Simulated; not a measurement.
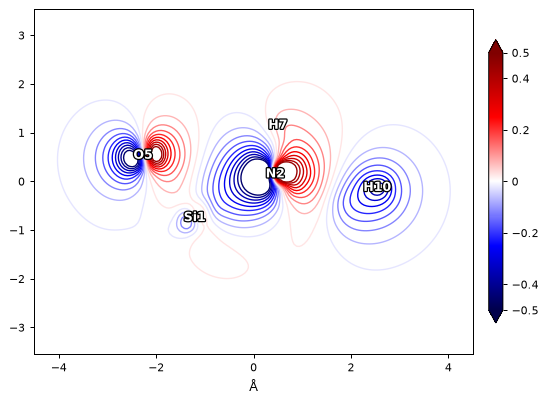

The picture shows: CH7NO2Si. The HOMO−1 on the plane of atoms N2, Si1 and O5 (values in Å⁻³ᐟ²; the overall sign is arbitrary).

A transition-state structure; geometry: PBE0-D4/def2-TZVP.

These are results of an electronic-structure code, RKS PBE0-D4/def2-TZVPP, not measurements.

```xyz
12

Si   -0.9912    0.9574    0.0255
N    -0.0586   -0.5682   -0.5757
C     0.4837   -1.5472    0.3448
H    -1.4525   -0.5026   -0.4667
O    -0.6600    2.0409   -1.1803
O    -0.2713    1.3982    1.4465
H     0.3196   -0.6056   -1.5164
H    -0.1386   -1.5570    1.2463
H     1.5018   -1.2990    0.6599
H     0.4835   -2.5527   -0.0836
H     0.2553    2.3048   -1.3134
H     0.5284    1.9308    1.4128
```

**Describe this orbital and give its energy.**

Its weight (Hirshfeld) is mainly on N2 (about 40 %), O6 (about 10 %), Si1 (about 10 %), C3 (about 10 %), O5 (about 10 %) and H4 (about 5 %). Its energy is −8.27 eV.

Cost: the PBE0-D4/def2-TZVPP run behind this (12 atoms in its input) took 1.7 s of wall time on 8 threads of Arm Neoverse V1. Command: `dft run in.yaml --threads 8 --pin off --events-out ev --progress --plain --max-ram 19148MiB`. The host was shared with other jobs. The program was a development build.
